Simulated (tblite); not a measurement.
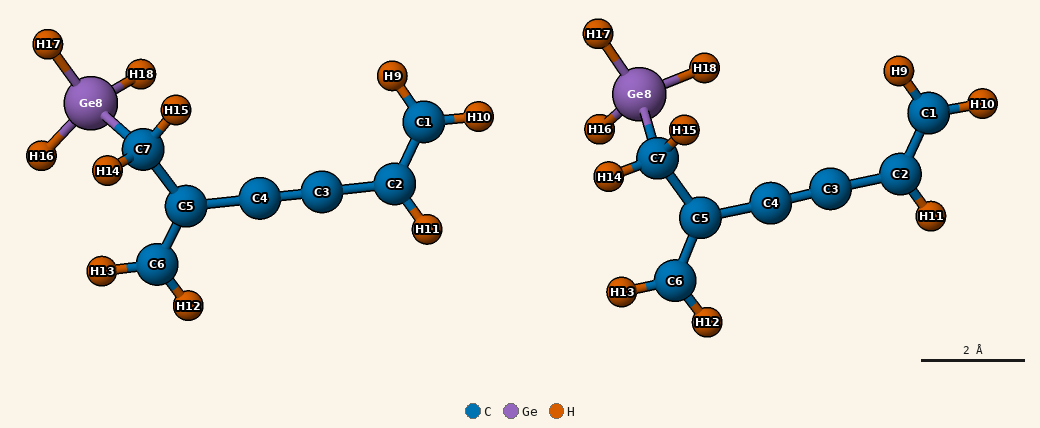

Two geometries of C$_{7}$H$_{10}$Ge, drawn at one scale. One is the start of a relaxation, the other its converged end. A ball-and-stick model, seen at a tilt.

The calculation used tblite 0.8.0, GFN2-xTB geometry optimisation, gas phase. 

Question: Which of the two is the end point?

Answer: The right one is the relaxed one. After 142 geometry steps the energy has fallen by 17.7 kJ/mol. The largest move after the best rigid fit is that of H16, 1.03 Å. Largest moves by element: H 1.03 Å, Ge 0.59 Å, C 0.50 Å. Near-neighbour distances that change, for instance: Ge8–H16 1.553 → 1.495 Å, Ge8–H17 1.550 → 1.498 Å, Ge8–H18 1.541 → 1.493 Å, C7–Ge8 1.946 → 1.981 Å. Bond angles that change, for instance: C4–C5–C7 119.8° → 115.6°, C3–C2–H11 119.2° → 115.5°, C6–C5–C7 120.9° → 123.3°. Among other motions, groups turn about C5–C7 by about 35°.

Cost: the GFN2-xTB geometry optimisation behind this (18 atoms in its input) needed 1.5 s (wall time) on one thread of Arm Neoverse N1, with a peak memory of 0.18 GiB. The host was shared, so the time is rough.
